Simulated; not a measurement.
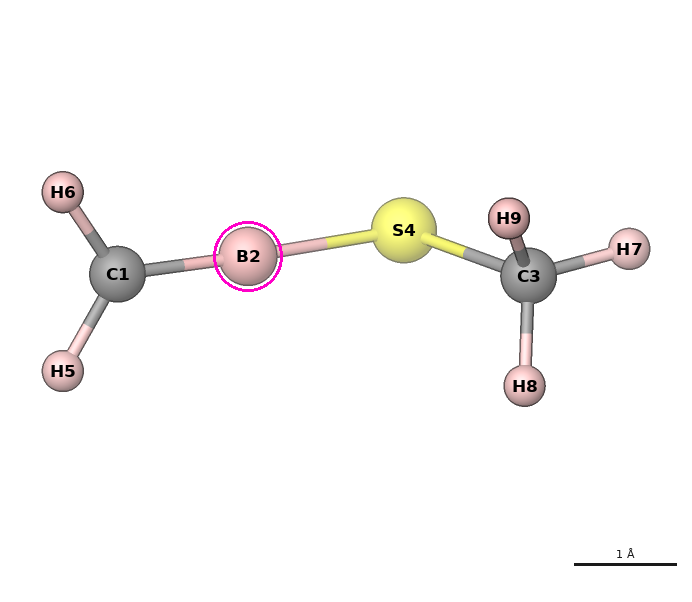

Orthographic view. Distant atoms are faded towards the background colour. The geometry was computed by an optimisation with PBE-D4/def2-SVP. No frequency run is at hand to confirm it as a minimum.

**Which atoms are bonded to the circled atom?**

The circled atom is B2; it is bonded to C1, S4.

**Which atom is farthest from the viewer?**

S4, 1.2 Å behind the mean position.

**What is the shortest path along bonds from the circled atom to H8?**

B2–S4–C3–H8, 3 bonds; through space the two are 3.11 Å apart.

Timing: the calculation behind this (9 atoms in its input) needed 29 s of wall time on 2 threads of Arm Neoverse V2. The host was shared, and the program was a development build.
